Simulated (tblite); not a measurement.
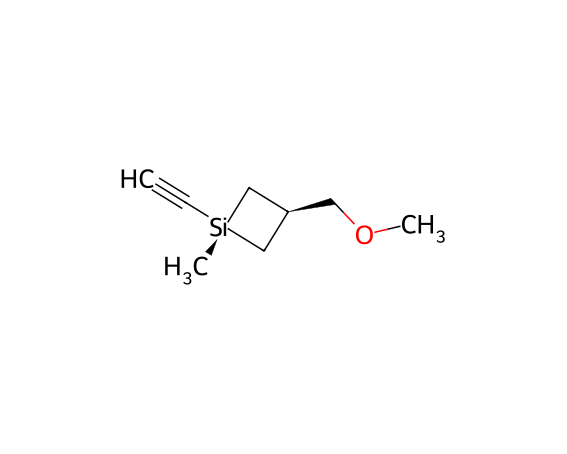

The picture comes from a calculation with tblite.

### Transcribe the drawing into SMILES.

C#C[Si@]1(C)C[C@@H](COC)C1

### Give the formula, hydrogens included.

C8H14OSi.

### An optimisation with GFN2-xTB gave a structure of which point group?

Cs.

The GFN2-xTB harmonic vibrations run behind this (24 atoms in its input) took 2.1 s of wall time on one thread of Intel Xeon at 2.7 GHz, with a peak memory of 0.18 GiB. The host was shared with other jobs.
